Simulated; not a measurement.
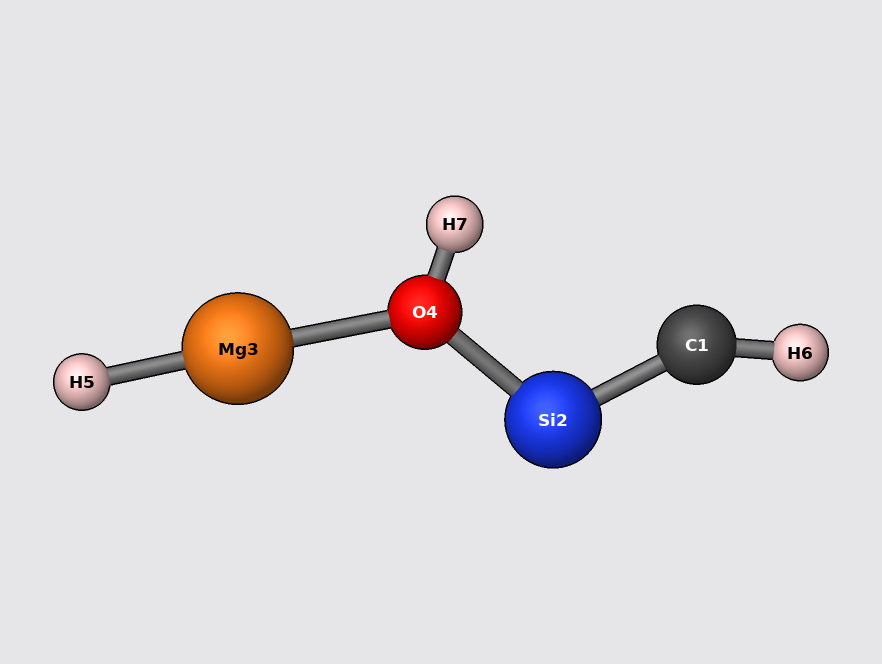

The questions are on Mulliken charges. Charge +1, singlet. The computed structure is the end point of a PBE0-D4/def2-TZVP optimisation. No frequency run is at hand to confirm it as a minimum. Level of theory: RKS PBE0-D4/def2-TZVP.

List the Mulliken charges.

| atom | value (e) |
| --- | --- |
| C1 | −0.17 |
| Si2 | 0.37 |
| Mg3 | 0.78 |
| O4 | −0.61 |
| H5 | 0.00 |
| H6 | 0.23 |
| H7 | 0.40 |

Mulliken values depend strongly on the basis set and can even reverse the polarity of a bond.

Time and hardware: the PBE0-D4/def2-TZVP run behind this (7 atoms in its input) took 34 s on 2 threads of Arm Neoverse V1. The host was shared with other jobs. The program was a development build.
